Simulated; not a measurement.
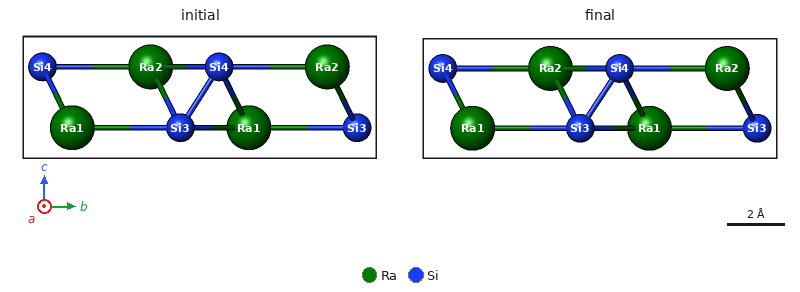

The structure of a crystal of RaSi (built on the CrB type) before (left) and after (right) a relaxation, at one scale.

Style: ball-and-stick. Shown: the conventional cell (2 times the calculation's cell), along the a axis. Lengths and directions refer to the drawn axes.

All numbers below come from an electronic-structure code, DFT r2SCAN, scalar-relativistic, plane waves, PAW. (plane-wave cutoff 600 eV; k-point mesh 8 × 8 × 8; occupations gaussian; smearing width 0.05 eV; no spin polarisation; cell relaxed at fixed volume; force threshold 0.02 eV/Å; at most 40 steps)

### What changed between the two?

The largest moves relative to the cell, 0.012 Å, are those of Ra1 and Ra2. Ra1 goes along +b. By element the largest moves are Ra 0.012 Å, Si 0.010 Å. The drawn cell changes at constant volume: a 5.135 → 5.218 Å (+1.6 %), b 12.499 → 12.514 Å (+0.1 %), c 4.305 → 4.231 Å (−1.7 %). Among the contacts that change: Ra1–Si3 3.530 → 3.578 Å, Si3–Si4 2.551 → 2.533 Å, Ra1–Si3 (another image) 3.827 → 3.809 Å, Ra1–Si4 3.512 → 3.521 Å. The space group stays Cmcm (No. 63). The energy falls by 2.8 meV per atom in 3 accepted moves (4 points after the start). Largest force component: 0.047 eV/Å at the start, 0.004 eV/Å at the end. Pressure: −0.22 GPa at the start and −0.39 GPa at the end. The SCF was repeated once at an unchanged geometry on a basis and grid sized afresh for the cell, which shifted the energy by less than 0.05 meV per atom at most. The run took roughly 15 core-minutes on a shared host.
